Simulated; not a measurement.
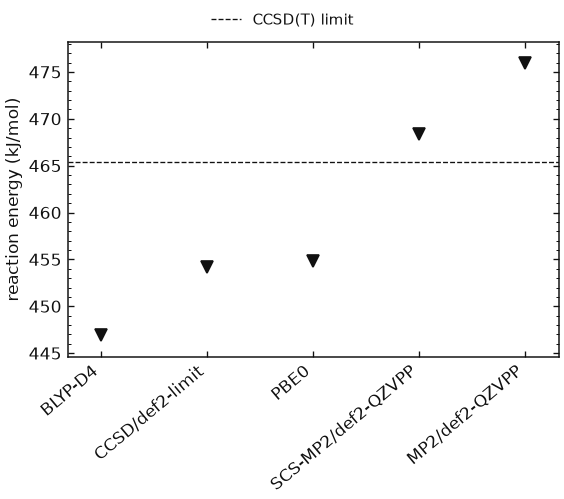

Electronic reaction energy of CH₇BOSi (BC[SiH2]O) → BH₂ ([BH2]) [doublet] + CH₅OSi ([CH2][SiH2]O) [doublet] (SMILES in brackets) at several levels (functionals in def2-TZVPP unless a basis is named), isolated molecules at PBE0-D4 triple-zeta geometries, minima by their frequencies, no zero-point or thermal terms. The line is frozen-core CCSD(T) at the basis limit (MP2 extrapolated from triple and quadruple zeta, plus CCSD(T) less MP2 in a smaller set). No dispersion term is added to PBE0. The distance of SCS-MP2/def2-QZVPP and MP2/def2-QZVPP to the limit includes basis error. The limit lies 9.1 kJ/mol from CCSD(T)/def2-TZVPP, so the line itself is uncertain by a part of that.

What range do the values span, the line included?

Answer. From 446.9 kJ/mol (BLYP-D4) to 475.9 kJ/mol (MP2/def2-QZVPP).

Which level comes closest to the line (CCSD(T) limit), and which misses most?

Answer. Closest SCS-MP2/def2-QZVPP (468.4 kJ/mol), against 465.4 kJ/mol; farthest BLYP-D4 (446.9 kJ/mol).

Known limits of this run: one conformer of each flexible molecule.
